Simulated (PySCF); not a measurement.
```xyz
4

C    -0.3436   -0.7592   -0.3702
F     2.1370    1.0563    0.4939
Si   -1.6846   -1.7381   -0.8328
Si    0.9215    0.1683    0.0663
```

Geometry: PBE0-D4/def2-SVP.

The calculation used Gaussian-basis quantum chemistry of an isolated molecule with PySCF, energy and nuclear gradient, functional PBE0 in PySCF.

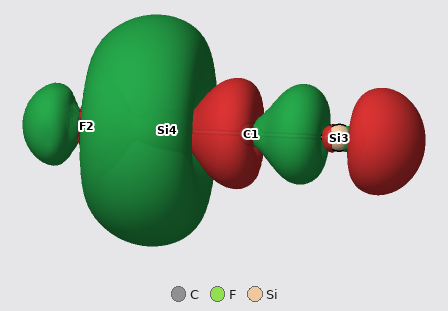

CFSi$_{2}$ (SMILES F[Si+]=C=[Si]) (charge +1). The LUMO at ±0.06 Å⁻³ᐟ² (green and red are the two phases), seen from one side.

Describe this orbital and give its energy.

Answer. By Hirshfeld shares it lies mainly on Si4 (about 60 %), C1 (about 20 %), F2 (about 15 %) and Si3 (about 5 %); it is of σ type. Its energy is −8.87 eV.

Timing: the PySCF run behind this (4 atoms in its input) needed 11 s on 2 threads of Arm Neoverse V2. The host was shared with other jobs.
